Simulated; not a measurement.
**NaY2B2: one candidate structure**

Where does NaY2B2 go from the start given, LiCu2P2 type (I4/mmm, No. 139)?

Method: DFT PBE, scalar-relativistic, plane waves, PAW.

## 1. Starting point

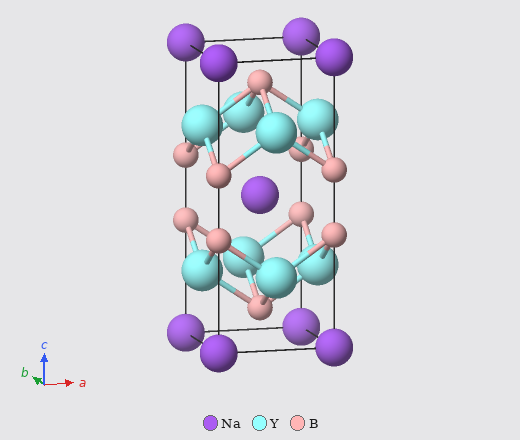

The starting structure, seen slightly off an axis (sodium purple, yttrium teal, boron pink). Atoms on the faces are drawn again on the opposite ones. The cell drawn here is the conventional one.

Structure file:

```cif
data_structure
_symmetry_space_group_name_H-M 'P 1'
_symmetry_Int_Tables_number 1
_cell_length_a 5.8470
_cell_length_b 5.8470
_cell_length_c 5.8470
_cell_angle_alpha 138.689
_cell_angle_beta 138.689
_cell_angle_gamma 59.850
_cell_volume 86.23
loop_
_atom_site_label
_atom_site_type_symbol
_atom_site_fract_x
_atom_site_fract_y
_atom_site_fract_z
_atom_site_occupancy
Na1 Na 0.00000 0.00000 0.00000 1
Y1 Y 0.75000 0.25000 0.50000 1
Y2 Y 0.25000 0.75000 0.50000 1
B1 B 0.38800 0.38800 0.00000 1
B2 B 0.61200 0.61200 0.00000 1
```

This is candidate A: LiCu2P2 type (I4/mmm, No. 139).

## 2. A first look at the start (candidate A)

File input.yaml:

```yaml
crystal:
  lattice:
    - [-2.0625460486, 2.0625460486, 5.0674851463]
    - [2.0625460486, -2.0625460486, 5.0674851463]
    - [2.0625460486, 2.0625460486, -5.0674851463]
  atoms:
    - { symbol: Na, position: [0.0, 0.0, 0.0] }
    - { symbol: "Y", position: [0.75, 0.25, 0.5] }
    - { symbol: "Y", position: [0.25, 0.75, 0.5] }
    - { symbol: B, position: [0.388, 0.388, 0.0] }
    - { symbol: B, position: [0.612, 0.612, 0.0] }
basis:
  ecutwfc: 420
kpoints:
  mp_grid: { grid: [6, 6, 6] }
hamiltonian:
  xc: pbe
scf:
  occupations: { method: gaussian, width: 0.1 }
  lower_state_search: "off"
output:
  forces: true
  stress: true
  eigenvalues: true
```

On the command line:

```console
$ dft run input.yaml --threads 1 --pin off --max-ram 2560MiB --backend cpu --events-out ev --progress --plain --runs-dir out
```

Standard output (excerpt; [...] marks lines left out):

```text
[...]
SCF converged after 7 iterations
Free energy (F): -9491.225438 eV
[...]
E sigma→0 (E₀):  -9491.213462 eV
Entropy (-TS):   -0.023952 eV (-4.790 meV/atom)
Fermi energy:    9.624512 eV
[...]
--- Forces (eV/Å), atoms counted from 1 ---
  atom   1  Na    -0.00000000     0.00000000     0.00000000
  atom   2  Y      0.00000000    -0.00000000     0.00000000
  atom   3  Y     -0.00000000    -0.00000000     0.00000000
  atom   4  B     -0.00000000    -0.00000000     2.85801625
  atom   5  B     -0.00000000    -0.00000000    -2.85801625
[...]
--- Stress (GPa, compression-positive) ---
       19.395414       0.000000       0.000000
        0.000000      19.395414      -0.000000
        0.000000       0.000000       3.611827
  P = ⅓ Tr σ = 14.1342 GPa (141.342 kbar)
--- Band table (eV; the first three rows and the last of 30) ---
  k-point 0: bands = ["-42.2834", "-32.2276", "-31.7525", "-14.3014", "-14.1826", "-14.1826", "-12.9933", "-12.9933", "-12.3556", "-11.8290", "-11.4682", "-11.4682", "1.9132", "4.1179", "6.4295", "7.6531", "7.6531", "9.1125", "9.1393", "11.2007", "11.2007", "11.5556", "13.7963", "14.0952"]
[...]
```

Wall time 4.3 s (1 thread of Arm Neoverse V1, shared host); peak memory 0.35 GiB.

Read-out: pressure 14.1 GPa, largest force 2.86 eV/Å, gap on this mesh none (metal). Stress or forces are large, so a loose relaxation on a coarse mesh comes first.

(Part 1 of 3 ends here.)
